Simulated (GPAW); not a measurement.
**A Rh chain with two Si atoms in line: relaxation, then transmission at several levels**

Aim: the conductance of a Rh chain with two Si atoms in line after relaxation, and whether geometry, basis or functional moves it most.

Main program and level: GPAW 26.7.0; GPAW LCAO, PAW setups; relaxation of the junction within the symmetry of its start, lead ends held, in the first sound run; inputs show where later runs differ.

### Step 1. The structure

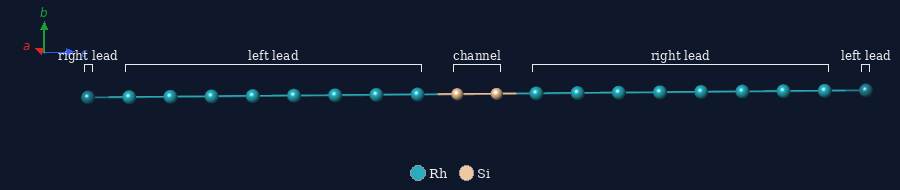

The cell as given, from the side, with the c axis across the page (rhodium blue, silicon light orange). Some periodic images of atoms are drawn too.

The cell holds 18 atoms: 16 Rh and 2 Si. Its edges and angles: a = 9.000 Å, b = 9.000 Å, c = 41.132 Å, α = 90.0°, β = 90.0°, γ = 90.0°. Regions: left lead, 8 atoms (8 Rh); channel, 2 atoms (2 Si); right lead, 8 atoms (8 Rh). Vacuum lies along a and b. The structure is stacked along c, and the current runs across the ab planes.

### Step 2. Relaxing the atoms

Transmission follows bond lengths closely, so the atoms between the held lead ends are relaxed first, within whatever symmetry the start has.

run.py

```python
import json
from ase import Atoms
from ase.constraints import FixAtoms
from ase.optimize import BFGS
from gpaw import GPAW, FermiDirac

device = Atoms(
    ['Rh', 'Rh', 'Rh', 'Rh', 'Rh', 'Rh', 'Rh', 'Rh', 'Si', 'Si', 'Rh', 'Rh', 'Rh', 'Rh', 'Rh', 'Rh', 'Rh', 'Rh'],
    positions=[
        [4.50000, 4.50000, 1.15000],
        [4.50000, 4.50000, 3.45000],
        [4.50000, 4.50000, 5.75000],
        [4.50000, 4.50000, 8.05000],
        [4.50000, 4.50000, 10.35000],
        [4.50000, 4.50000, 12.65000],
        [4.50000, 4.50000, 14.95000],
        [4.50000, 4.50000, 17.25000],
        [4.50000, 4.50000, 19.46580],
        [4.50000, 4.50000, 21.66580],
        [4.50000, 4.50000, 23.88160],
        [4.50000, 4.50000, 26.18160],
        [4.50000, 4.50000, 28.48160],
        [4.50000, 4.50000, 30.78160],
        [4.50000, 4.50000, 33.08160],
        [4.50000, 4.50000, 35.38160],
        [4.50000, 4.50000, 37.68160],
        [4.50000, 4.50000, 39.98160]],
    cell=[[9.0, 0.0, 0.0], [0.0, 9.0, 0.0], [0.0, 0.0, 41.1316]],
    pbc=True)

device.set_constraint(FixAtoms([0, 1, 2, 3, 4, 5, 6, 11, 12, 13, 14, 15, 16, 17]))
device.calc = GPAW(mode='lcao', basis='dzp', xc='PBE', h=0.18,
                   kpts={'size': (1, 1, 2), 'gamma': True},
                   symmetry={'tolerance': 1e-3, 'extra_ids': [1, 1, 1, 1, 1, 1, 1, 0, 0, 0, 0, 1, 1, 1, 1, 1, 1, 1]},
                   occupations=FermiDirac(0.1), maxiter=250,
                   mixer=dict(beta=0.1, nmaxold=8, weight=100.0),
                   convergence=dict(density=0.0001), txt='relax.txt')
path = []
opt = BFGS(device, maxstep=0.15)
opt.attach(lambda: path.append((device.get_potential_energy(), device.positions.tolist(), device.get_forces().tolist())))
relaxed = bool(opt.run(fmax=0.05, steps=50))
json.dump(dict(relaxed=relaxed, path=path, positions=device.positions.tolist(), moments=device.get_magnetic_moments().tolist(),
               forces=device.get_forces(apply_constraint=False).tolist()), open('result.json', 'w'))
```

On the command line:

```
> OMP_NUM_THREADS=1 OPENBLAS_NUM_THREADS=1 python run.py
```

The log of the run:

```text
Step          Energy          fmax
BFGS:    0      -62.113254        0.528216
BFGS:    1      -62.121454        0.282976
BFGS:    2      -62.124910        0.008054
```

Wall time 14 min (1 thread of Arm Neoverse V1, shared host); peak memory 2.1 GiB.

Relaxation path:

```
step  energy less that of the first step (eV)  largest force (eV/Å)
   1                                   0.0000                0.5282
   2                                  -0.0084                0.2830
   3                                  -0.0121                0.0081
```

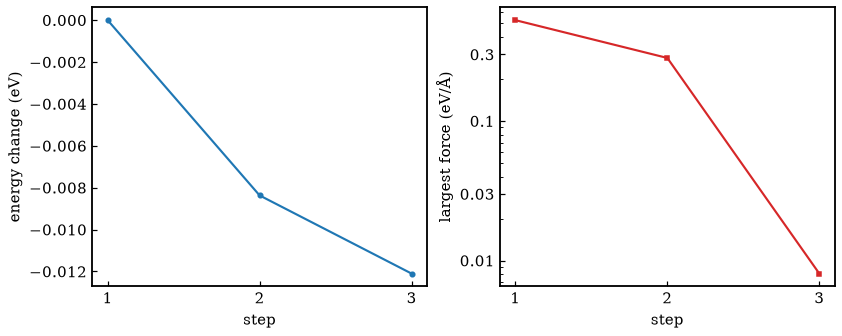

Energy and largest force along the relaxation.

The atoms that moved most (Å):

```
atom     dx     dy      dz  length
Si10  0.000  0.000   0.016   0.016
 Si9  0.000  0.000  -0.016   0.016
 Rh8  0.000  0.000   0.010   0.010
Rh11  0.000  0.000  -0.010   0.010
```

The relaxation lowered the energy of the cell by 0.0121 eV (energies extrapolated to zero smearing; the optimiser's log prints free energies). The largest force left on a free atom is 0.0081 eV/Å.

### Step 3. GPAW, dzp

Localised orbitals split the wire into layers that couple to their neighbours alone, which is what the Green's function method needs; double zeta with polarisation is the usual level for numbers.

This step: GPAW LCAO, PAW setups; Landauer transmission from Green's functions with principal layers (ASE), zero bias (GPAW 26.7.0).

run.py

```python
import json
import numpy as np
from ase import Atoms
from ase.transport.calculators import TransportCalculator
from gpaw import GPAW, FermiDirac
from gpaw.lcao.tools import get_lcao_hamiltonian
from scipy.linalg import eigh

# The junction with lead layers at both ends, along the third cell vector
device = Atoms(
    ['Rh', 'Rh', 'Rh', 'Rh', 'Rh', 'Rh', 'Rh', 'Rh', 'Si', 'Si', 'Rh', 'Rh', 'Rh', 'Rh', 'Rh', 'Rh', 'Rh', 'Rh'],
    positions=[
        [4.50000, 4.50000, 1.15000],
        [4.50000, 4.50000, 3.45000],
        [4.50000, 4.50000, 5.75000],
        [4.50000, 4.50000, 8.05000],
        [4.50000, 4.50000, 10.35000],
        [4.50000, 4.50000, 12.65000],
        [4.50000, 4.50000, 14.95000],
        [4.50000, 4.50000, 17.25958],
        [4.50000, 4.50000, 19.44946],
        [4.50000, 4.50000, 21.68214],
        [4.50000, 4.50000, 23.87202],
        [4.50000, 4.50000, 26.18160],
        [4.50000, 4.50000, 28.48160],
        [4.50000, 4.50000, 30.78160],
        [4.50000, 4.50000, 33.08160],
        [4.50000, 4.50000, 35.38160],
        [4.50000, 4.50000, 37.68160],
        [4.50000, 4.50000, 39.98160]],
    cell=[[9.0, 0.0, 0.0], [0.0, 9.0, 0.0], [0.0, 0.0, 41.1316]],
    pbc=True)

# One principal layer of the lead: the first 5 atoms of the device
lead = Atoms(
    ['Rh', 'Rh', 'Rh', 'Rh', 'Rh'],
    positions=[
        [4.50000, 4.50000, 1.15000],
        [4.50000, 4.50000, 3.45000],
        [4.50000, 4.50000, 5.75000],
        [4.50000, 4.50000, 8.05000],
        [4.50000, 4.50000, 10.35000]],
    cell=[[9.0, 0.0, 0.0], [0.0, 9.0, 0.0], [0.0, 0.0, 11.5]],
    pbc=True)

settings = dict(mode='lcao', basis='dzp', xc='PBE', h=0.2,
                occupations=FermiDirac(0.1), maxiter=250,
                mixer=dict(beta=0.1, nmaxold=8, weight=100.0),
                convergence=dict(density=0.0001))
energies = np.arange(-2, 2 + 1e-9, 0.025)
eta = 0.0001
n1, n2 = 1, 1
# k and -k transmit alike, so half of the mesh across the current serves
mesh = [(i, j) for i in range(n1) for j in range(n2) if (i, j) <= (-i % n1, -j % n2)]
weights = np.array([1 if (i, j) == (-i % n1, -j % n2) else 2 for i, j in mesh]) / (n1 * n2)

# [... helper functions left out ...]
fermi_lead = ground_state(lead, (1, 1, 10), 'lead.txt')
fermi_device = ground_state(device, (1, 1, 2), 'device.txt')
# [... loop over the mesh left out, but for ...]
        # Shift the lead onto the potential of the device's first layer
        shift = ((H[:, 0, 0] - H0[:, 0, 0]) / S0[0, 0]).real.mean()
# [...]
kT = 8.617333e-5 * 300
bias = [0.1, 0.2, 0.5, 1.0, 1.5, 2.0]
# [... integrals and printing left out ...]
```

The log of the run:

```text
basis functions: device 458, principal layer 135
Fermi level: lead -3.7264 eV, device -3.7250 eV; lead shifted by -0.0001 eV
largest coupling past the next layer 2.07e-04 eV, largest misfit of the first layer 0.085 eV
  E-E_F (eV)   T (one spin)  [channel counts left out]
    -2.000    1.0330e+00
    -1.975    1.0374e+00
    -1.950    1.0423e+00
    -1.925    1.0477e+00
    -1.900    1.0535e+00
    -1.875    1.0599e+00
    -1.850    1.0666e+00
    -1.825    1.0738e+00
    -1.800    1.0814e+00
    -1.775    1.0893e+00
    -1.750    1.0977e+00
    -1.725    1.1063e+00
    -1.700    1.1152e+00
    -1.675    1.1245e+00
    -1.650    1.1339e+00
    -1.625    1.1436e+00
[...]
1.825    2.6796e-01
     1.850    2.6901e-01
     1.875    2.7011e-01
     1.900    2.7126e-01
     1.925    2.7247e-01
     1.950    2.7372e-01
     1.975    2.7501e-01
     2.000    2.7634e-01
conductance at 300 K: 2.5083 G0 a cell; thermopower -1.539 uV/K
current from the zero-bias T(E) at 0.1 V: 19.425 uA
current from the zero-bias T(E) at 0.2 V: 38.796 uA
current from the zero-bias T(E) at 0.5 V: 96.139 uA
current from the zero-bias T(E) at 1.0 V: 186.77 uA
current from the zero-bias T(E) at 1.5 V: 266.08 uA
current from the zero-bias T(E) at 2.0 V: 325.2 uA
```

Elapsed: 4.9 min, on 1 thread; peak memory 1.6 GiB.

Numbers from this step:

```
conductance                                    : 2.508 G₀
largest coupling past the next principal layer : 2.07e-4 eV
largest misfit of the first principal layer    : 0.08537 eV
shift that aligns the lead                     : -1.27e-4 eV
basis functions of the junction                : 458
basis functions of a principal layer           : 135
transmission at the Fermi level (one spin)     : 2.511
```

One spin. The transmission, zone mean by energy, zero at the Fermi level:

```
energy (eV)  transmission, zone mean
     -2.000                     1.03
     -1.800                     1.08
     -1.600                     1.15
     -1.400                     1.24
     -1.200                     1.35
     -1.000                     1.50
     -0.800                     1.58
     -0.600                     1.81
     -0.400                     2.09
     -0.200                     2.35
      0.000                     2.51
      0.200                     2.57
      0.300                     2.58
      0.400                     2.56
      0.600                     2.39
      0.800                     1.87
      1.000                    0.865
      1.200                    0.276
      1.400                    0.275
      1.600                    0.262
      1.800                    0.267
      2.000                    0.276
```

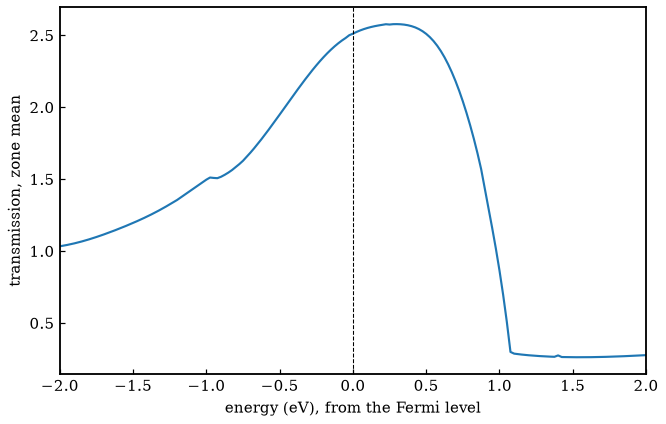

Transmission, zone mean against energy.

Not self-consistent under bias; the bias window is split evenly. Current through one cell, from the zero-bias transmission against bias:

```
bias (V)  current through one cell, from the zero-bias transmission (μA)
   0.100                                                            19.4
   0.200                                                            38.8
   0.500                                                            96.1
   1.000                                                             187
   1.500                                                             266
   2.000                                                             325
```

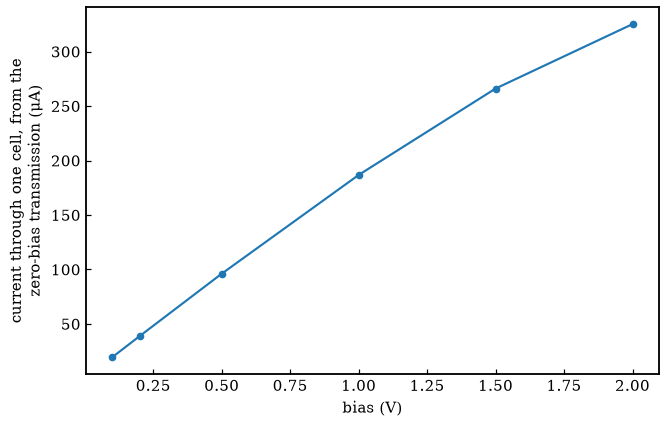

Current through one cell, from the zero-bias transmission against bias.

The transmission of the three most open eigenchannels by energy, zero at the Fermi level:

```
energy (eV)  channel 1  channel 2  channel 3
    -2.0000      0.952     0.0403     0.0403
    -1.7500      0.942     0.0777     0.0777
    -1.5000      0.943      0.126      0.126
    -1.2500      0.950      0.187      0.187
    -1.0000      0.937      0.280      0.280
    -0.7500      0.802      0.413      0.413
    -0.5000      0.786      0.581      0.581
    -0.2500      0.764      0.763      0.763
     0.0000      0.903      0.903      0.705
     0.2500      0.980      0.980      0.614
     0.5000      0.986      0.986      0.538
     0.7500      0.797      0.797      0.447
     1.0000      0.306      0.280      0.280
     1.2500      0.271     3.1e-9    9.7e-12
     1.5000      0.262     3.2e-9    1.6e-12
     1.7500      0.265     3.2e-9    1.5e-12
     2.0000      0.276     3.3e-9    1.3e-12
```

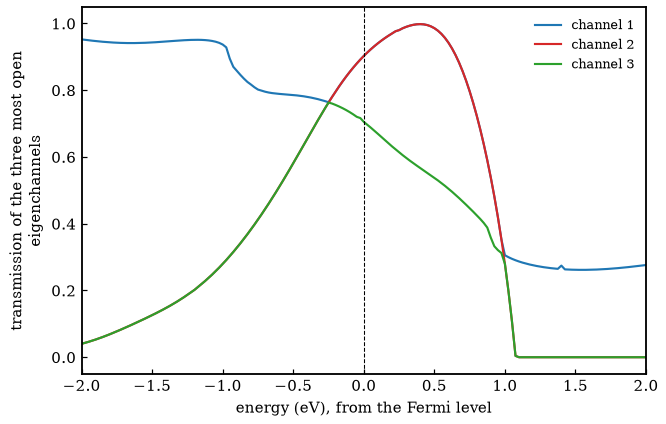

Transmission of the three most open eigenchannels against energy.

Couplings past the next layer reach 2.1e-4 eV, small enough to drop; the matrix elements of the cell's first layer differ from the bulk lead's by up to 0.085 eV. That layer keeps its own values in the calculation, and only beyond it is the lead taken as perfect. The Fermi levels of lead and junction count from different zeros of potential, one for each periodic cell; with both set to zero, the small remaining shift is what aligns them. By hand: G = 2.508 × 77.48 μS = 194 μS, a resistance of 5.15 kΩ; at 0.1 V a linear junction would pass 19.4 μA, and the integral over the bias window gives 19.4 μA.

### Step 4. Single-zeta polarised basis

One radial function a shell plus polarisation makes the matrices smaller; the question is what that costs.

run.py: that of step 3 with these lines changed.

```diff
@@ -45,3 +45,3 @@
 
-settings = dict(mode='lcao', basis='dzp', xc='PBE', h=0.2,
+settings = dict(mode='lcao', basis='szp(dzp)', xc='PBE', h=0.2,
                 occupations=FermiDirac(0.1), maxiter=250,
```

The log of the run:

```text
basis functions: device 258, principal layer 75
Fermi level: lead -3.6290 eV, device -3.6770 eV; lead shifted by 0.0002 eV
largest coupling past the next layer 2.08e-04 eV, largest misfit of the first layer 0.085 eV
  E-E_F (eV)   T (one spin)  [channel counts left out]
    -2.000    1.0284e+00
    -1.975    1.0321e+00
    -1.950    1.0363e+00
    -1.925    1.0408e+00
    -1.900    1.0457e+00
    -1.875    1.0510e+00
    -1.850    1.0568e+00
    -1.825    1.0629e+00
    -1.800    1.0693e+00
    -1.775    1.0762e+00
    -1.750    1.0834e+00
    -1.725    1.0909e+00
    -1.700    1.0987e+00
    -1.675    1.1069e+00
    -1.650    1.1153e+00
    -1.625    1.1241e+00
[...]
1.825    2.5214e-01
     1.850    2.5347e-01
     1.875    2.5486e-01
     1.900    2.5631e-01
     1.925    2.5779e-01
     1.950    2.5932e-01
     1.975    2.6089e-01
     2.000    2.6249e-01
conductance at 300 K: 2.5287 G0 a cell; thermopower -1.34 uV/K
current from the zero-bias T(E) at 0.1 V: 19.583 uA
current from the zero-bias T(E) at 0.2 V: 39.115 uA
current from the zero-bias T(E) at 0.5 V: 96.909 uA
current from the zero-bias T(E) at 1.0 V: 188.07 uA
current from the zero-bias T(E) at 1.5 V: 267.34 uA
current from the zero-bias T(E) at 2.0 V: 325.36 uA
```

It took 3 min on 1 thread; peak memory 1.5 GiB.

Numbers from this step:

* conductance: 2.529 G₀
* largest coupling past the next principal layer: 2.08e-4 eV
* largest misfit of the first principal layer: 0.08463 eV
* shift that aligns the lead: 1.80e-4 eV
* basis functions of the junction: 258
* basis functions of a principal layer: 75
* transmission at the Fermi level (one spin): 2.532

One spin. Table of transmission, zone mean by energy, zero at the Fermi level:

```
energy (eV)  transmission, zone mean
     -2.000                     1.03
     -1.800                     1.07
     -1.600                     1.13
     -1.400                     1.22
     -1.200                     1.33
     -1.000                     1.48
     -0.800                     1.60
     -0.600                     1.84
     -0.400                     2.13
     -0.200                     2.38
      0.000                     2.53
      0.200                     2.58
      0.225                     2.58
      0.400                     2.55
      0.600                     2.37
      0.800                     1.83
      1.000                    0.770
      1.200                    0.250
      1.400                    0.242
      1.600                    0.243
      1.800                    0.251
      2.000                    0.262
```

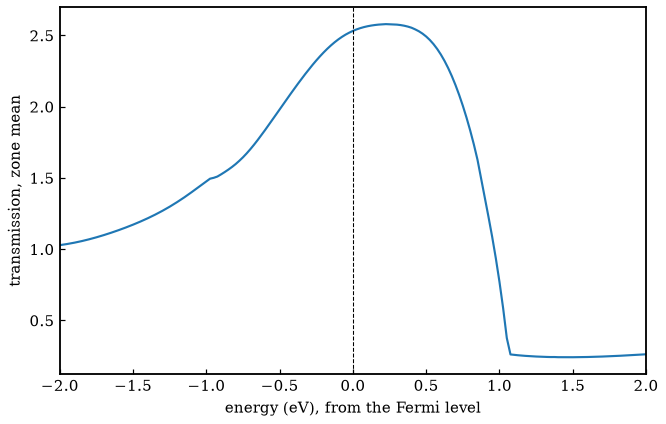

Transmission, zone mean, plotted against energy.

Not self-consistent under bias; the bias window is split evenly. Table of current through one cell, from the zero-bias transmission by bias:

```
bias (V)  current through one cell, from the zero-bias transmission (μA)
   0.100                                                            19.6
   0.200                                                            39.1
   0.500                                                            96.9
   1.000                                                             188
   1.500                                                             267
   2.000                                                             325
```

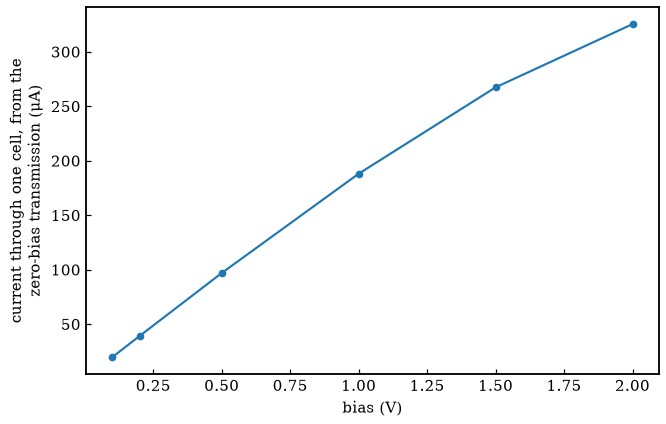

Current through one cell, from the zero-bias transmission against bias.

Transmission of the three most open eigenchannels against energy, zero at the Fermi level:

```
energy (eV)  channel 1  channel 2  channel 3
     -2.000      0.960     0.0343     0.0343
     -1.500      0.953      0.110      0.110
     -1.000      0.951      0.263      0.263
     -0.500      0.813      0.584      0.584
      0.000      0.913      0.913      0.707
      0.500      0.983      0.983      0.525
      1.000      0.273      0.248      0.248
      1.500      0.242    2.6e-10          0
      2.000      0.262    2.4e-10          0
```

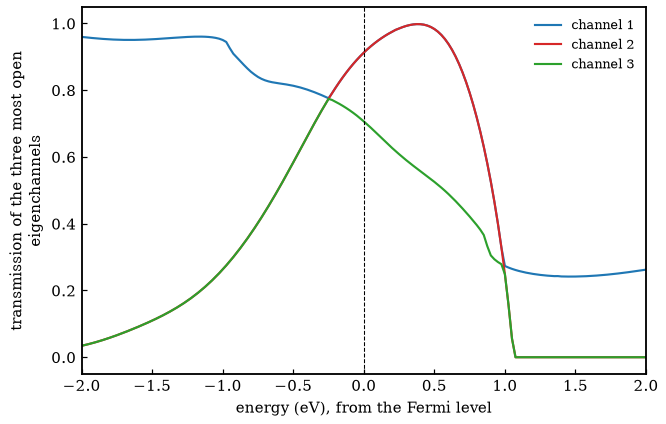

Transmission of the three most open eigenchannels against energy.

The conductance, 2.53 G₀, lies 0.8 % above that of the dzp run.

### Step 5. GPAW, sz: basis = "sz(dzp)"

One function for each valence shell of the setup, as for a first survey of a large system.

run.py: that of step 4 with these lines changed.

```diff
@@ -45,3 +45,3 @@
 
-settings = dict(mode='lcao', basis='szp(dzp)', xc='PBE', h=0.2,
+settings = dict(mode='lcao', basis='sz(dzp)', xc='PBE', h=0.2,
                 occupations=FermiDirac(0.1), maxiter=250,
```

The log of the run:

```text
basis functions: device 200, principal layer 60
Fermi level: lead -3.6415 eV, device -3.6863 eV; lead shifted by -0.0010 eV
largest coupling past the next layer 2.07e-04 eV, largest misfit of the first layer 0.036 eV
  E-E_F (eV)   T (one spin)  [channel counts left out]
    -2.000    1.0617e+00
    -1.975    1.0711e+00
    -1.950    1.0813e+00
[...]
1.975    2.7417e-01
     2.000    2.7575e-01
conductance at 300 K: 2.4609 G0 a cell; thermopower -0.4718 uV/K
current from the zero-bias T(E) at 0.1 V: 19.062 uA
current from the zero-bias T(E) at 0.2 V: 38.095 uA
current from the zero-bias T(E) at 0.5 V: 94.757 uA
current from the zero-bias T(E) at 1.0 V: 186.6 uA
current from the zero-bias T(E) at 1.5 V: 273.23 uA
current from the zero-bias T(E) at 2.0 V: 347.56 uA
```

Elapsed: 2 min, on 1 thread; peak memory 1.4 GiB.

This step gave:

```
conductance                                    : 2.461 G₀
largest coupling past the next principal layer : 2.07e-4 eV
largest misfit of the first principal layer    : 0.03603 eV
shift that aligns the lead                     : -9.58e-4 eV
basis functions of the junction                : 200
basis functions of a principal layer           : 60
transmission at the Fermi level (one spin)     : 2.463
```

One spin. The transmission, zone mean by energy, zero at the Fermi level:

```
energy (eV)  transmission, zone mean
     -2.000                     1.06
     -1.800                     1.16
     -1.600                     1.28
     -1.400                     1.42
     -1.200                     1.58
     -1.000                     1.71
     -0.800                     1.86
     -0.600                     2.06
     -0.400                     2.25
     -0.200                     2.40
      0.000                     2.46
      0.200                     2.47
      0.400                     2.48
      0.600                     2.46
      0.800                     2.31
      1.000                     1.50
      1.200                    0.250
      1.400                    0.249
      1.600                    0.254
      1.800                    0.264
      2.000                    0.276
```

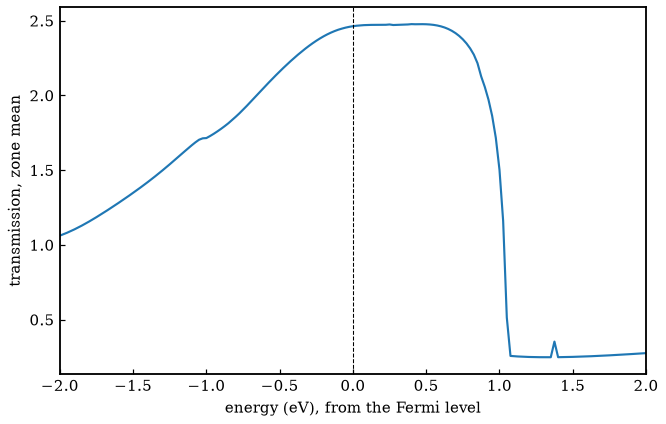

Transmission, zone mean against energy.

The conductance, 2.46 G₀, lies 1.9 % below that of the dzp run.

### Step 6. RPBE in the dzp basis: xc = "RPBE"

Back in the dzp basis, the functional changes from PBE to RPBE, to set the spread between functionals beside that between bases.

run.py: that of step 5 with these lines changed.

```diff
@@ -45,3 +45,3 @@
 
-settings = dict(mode='lcao', basis='sz(dzp)', xc='PBE', h=0.2,
+settings = dict(mode='lcao', basis='dzp', xc='RPBE', h=0.2,
                 occupations=FermiDirac(0.1), maxiter=250,
```

The log of the run:

```text
basis functions: device 458, principal layer 135
Fermi level: lead -3.6037 eV, device -3.6102 eV; lead shifted by 0.0007 eV
largest coupling past the next layer 2.03e-04 eV, largest misfit of the first layer 0.086 eV
  E-E_F (eV)   T (one spin)  [channel counts left out]
    -2.000    1.0351e+00
    -1.975    1.0397e+00
    -1.950    1.0448e+00
[...]
1.975    2.6654e-01
     2.000    2.6786e-01
conductance at 300 K: 2.5123 G0 a cell; thermopower -1.62 uV/K
current from the zero-bias T(E) at 0.1 V: 19.457 uA
current from the zero-bias T(E) at 0.2 V: 38.865 uA
current from the zero-bias T(E) at 0.5 V: 96.314 uA
current from the zero-bias T(E) at 1.0 V: 187.02 uA
current from the zero-bias T(E) at 1.5 V: 266.06 uA
current from the zero-bias T(E) at 2.0 V: 324.61 uA
```

It took 5.2 min on 1 thread; peak memory 1.6 GiB.

This step gave:

* conductance: 2.512 G₀
* largest coupling past the next principal layer: 2.03e-4 eV
* largest misfit of the first principal layer: 0.08637 eV
* shift that aligns the lead: 6.50e-4 eV
* basis functions of the junction: 458
* basis functions of a principal layer: 135
* transmission at the Fermi level (one spin): 2.514

The conductance equals that of the dzp run to 0.2 %.

[end of part 1 of 2]

[Logs are printed without paths, hosts, clocks, repeated set-up lines and the standing remarks that a program may print on its own settings, such as how far it seeks lower states.]

[Hosts, paths, dates, database ids (printed as entryN), source tags and the programs' standing remarks are cut or masked in the printed files.]
